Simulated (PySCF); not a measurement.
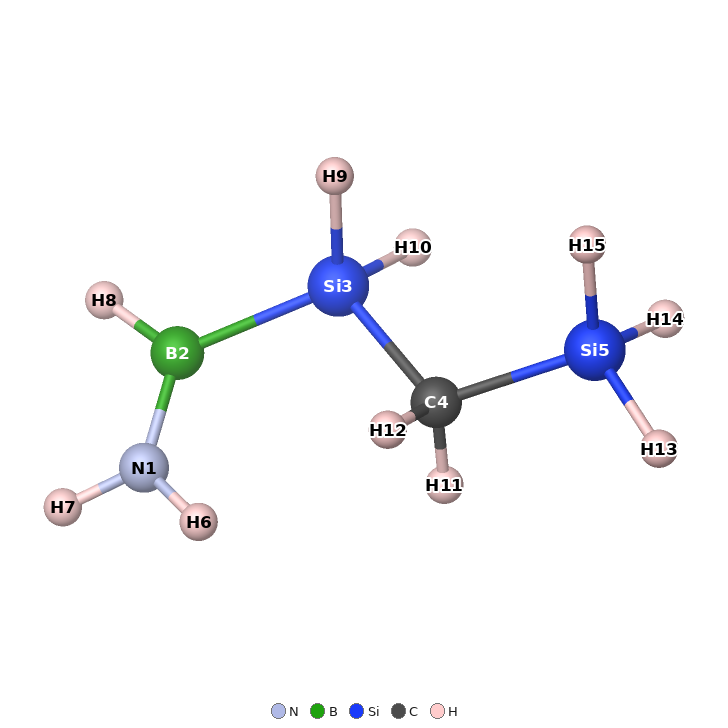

Computed geometry: GFN2-xTB optimisation. No frequency run is at hand to confirm it as a minimum. Method: B3LYP/pcJ-1 indirect spin-spin coupling, non-relativistic, gas phase (PySCF 2.14.0). Isotopes: 11B, 13C, 1H, 15N, 29Si.

Give the spin–spin coupling constants of these pairs, with the number of bonds between them: B2/H8, B2/H10, B2/Si5, B2/H11, Si3/H7, Si5/H9.

| pair | bonds apart | J (Hz) |
| --- | --- | --- |
| B2, H8 | 1 | 127.5 |
| B2, H10 | 2 | 7.3 |
| B2, Si5 | 3 | −5.7 |
| B2, H11 | 3 | 0.7 |
| Si3, H7 | 3 | −17.7 |
| Si5, H9 | 3 | −2.1 |

The geometry is semi-empirical. Around B, Si such bond lengths and angles can be off by a tenth of an ångström or more and by several degrees, and values that hang on the shape move with them.

The B3LYP/pcJ-1 indirect spin-spin coupling run behind this (15 atoms in its input) took 43 s of wall time on one thread of AMD EPYC 7R13, with a peak memory of 0.99 GiB. The host was shared, so the time is rough.
